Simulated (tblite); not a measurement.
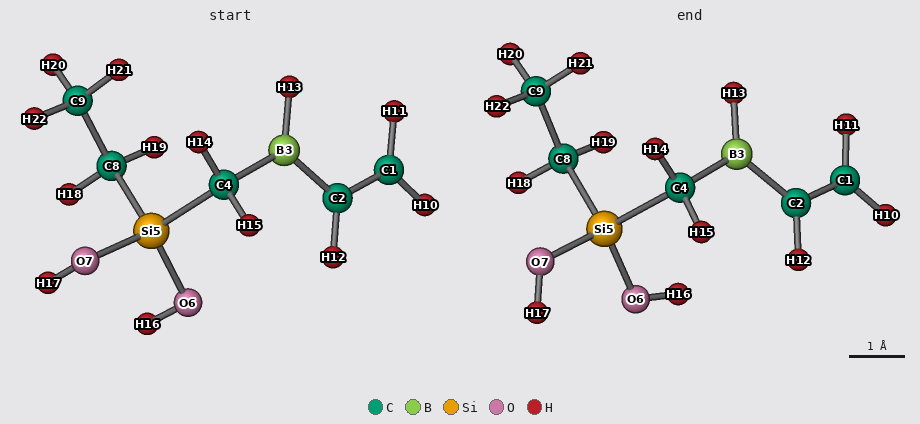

The structure of C₅H₁₃BO₂Si before (left) and after (right) a relaxation, at one scale.

The picture is a ball-and-stick view, seen at a tilt.

Method: GFN2-xTB geometry optimisation, gas phase in tblite. 

Q: What changed between the two?

A: The largest move after the best rigid fit is that of H16, 1.42 Å. By element the largest moves are H 1.42 Å, O 0.25 Å, C 0.21 Å, Si 0.16 Å, B 0.16 Å. Among the contacts that change: Si5–O7 1.713 → 1.628 Å, Si5–O6 1.708 → 1.643 Å, B3–C4 1.596 → 1.551 Å, O6–H16 0.996 → 0.953 Å. Bond angles that change, for instance: Si5–O7–H17 104.6° → 119.0°, O6–Si5–O7 109.7° → 104.5°, B3–C4–H14 109.8° → 114.1°. Among other motions, groups turn about Si5–O6 by about 130°, Si5–O7 by about 75°. Over 224 geometry steps the energy falls by 60.2 kJ/mol.

The GFN2-xTB geometry optimisation behind this (22 atoms in its input) took 3.4 s of wall time on one thread of Arm Neoverse N1, with a peak memory of 0.18 GiB. The host was shared with other jobs.
